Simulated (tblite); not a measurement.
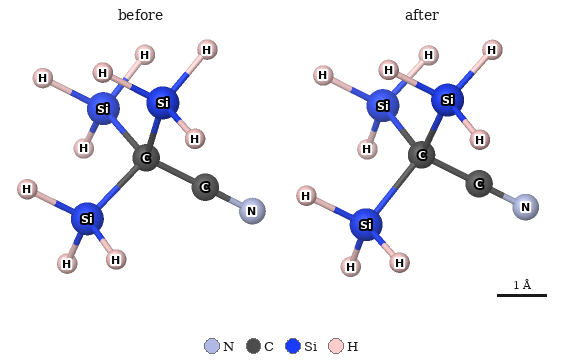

The structure of C$_{2}$H$_{9}$NSi$_{3}$ before (left) and after (right) a relaxation, at one scale.

Style: ball-and-stick. Shown from a free direction.

Method: GFN2-xTB geometry optimisation, gas phase in tblite 0.8.0. 

**What changed between the two?**

The energy falls by 0.412 eV in 33 geometry steps. The N atom moves most after the best rigid fit: 0.19 Å. Largest moves by element: N 0.19 Å, C 0.17 Å, H 0.15 Å, Si 0.14 Å. Some distances before and after: C–Si 1.826 → 1.917 Å, C–Si 1.856 → 1.918 Å, C–C 1.448 → 1.416 Å, H–Si 1.489 → 1.463 Å. Bond angles that change, for instance: C–C–Si 112.9° → 107.0°, Si–C–Si 106.4° → 111.9°, Si–C–Si 106.8° → 111.9°.

Timing: the GFN2-xTB geometry optimisation behind this (15 atoms in its input) took 0.19 s (wall time) on one thread of Arm Neoverse V2, with a peak memory of 0.18 GiB. The host was shared with other jobs.
